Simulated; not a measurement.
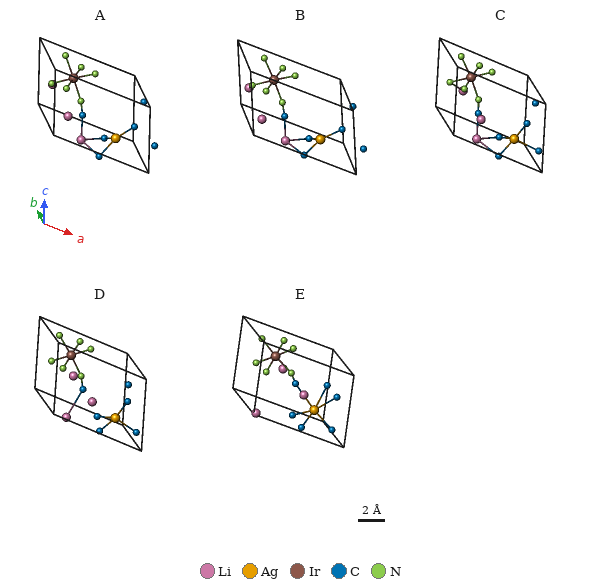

5 geometries from one relaxation of solid Li2AgIrC6N6 (a generated structure, set up in P1) (coarse preliminary run), in shuffled order. Style: ball-and-stick. Shown: the cell of the calculation, reduced to other axes (origin shifted), slightly off an axis. Lengths and directions refer to the drawn axes.

All numbers below come from an electronic-structure code, DFT PBE, scalar-relativistic, plane waves, PAW. Set-up: plane-wave cutoff 420 eV; k-point mesh 2 × 2 × 2; occupations gaussian; smearing width 0.1 eV; no spin polarisation; cell and atoms relaxed; force threshold 0.025 eV/Å; at most 60 steps.

Q: Order the frames from highest to lowest energy.

A: E, D, C, A, B. They are steps 0, 8, 15, 23, 43, at +1103 meV per atom, +163 meV per atom, +52.0 meV per atom, +15.3 meV per atom relative to the last. The atom that moves furthest relative to the cell is a Li atom (3.49 Å roughly along [−2 −1 0]). By element the largest moves are Li 3.49 Å, C 1.39 Å, N 0.95 Å, Ag 0.89 Å, Ir 0.19 Å. The drawn cell changes as follows: a 7.774 → 8.731 Å (+12.3 %), b 7.937 → 7.980 Å (+0.5 %), c 7.942 → 7.231 Å (−9.0 %), α 119.0° → 116.9°, β 90.3° → 102.3°, γ 118.5° → 108.7°; the volume changes by +7.8 %. Some distances before and after: C–Li 3.940 → 2.053 Å, C–Li 3.904 → 2.072 Å, Ag–C 2.658 → 4.488 Å, C–Li 3.892 → 2.092 Å. New bonds form, among them: C–Li (3.73 → 2.40 Å), C–Li (3.81 → 2.46 Å), C–Li (3.82 → 2.46 Å), C–Li (3.89 → 2.09 Å). Bonds break, among them: Ag–C (2.20 → 3.99 Å), Ag–C (2.66 → 4.49 Å). Bond angles that change, for instance: C–Ag–C 166.8° → 135.7°, C–Ag–C 90.7° → 117.3°, C–Ag–C 91.9° → 106.9°. The space group stays P1 (No. 1). The energy falls by 1103 meV per atom in 40 accepted moves (43 points after the start). The largest force component goes from 60 to 0.02 eV/Å. Pressure: 8.57 GPa at the start and 0.05 GPa at the end. At 3 points the geometry stayed and the basis and grid were re-selected for the new cell (energy shift of 5.1 meV per atom at most each time). Cost: 9.2 min on 1 thread of AMD EPYC 7R13 Processor (Zen 3) (shared host), peak memory 0.76 GiB.
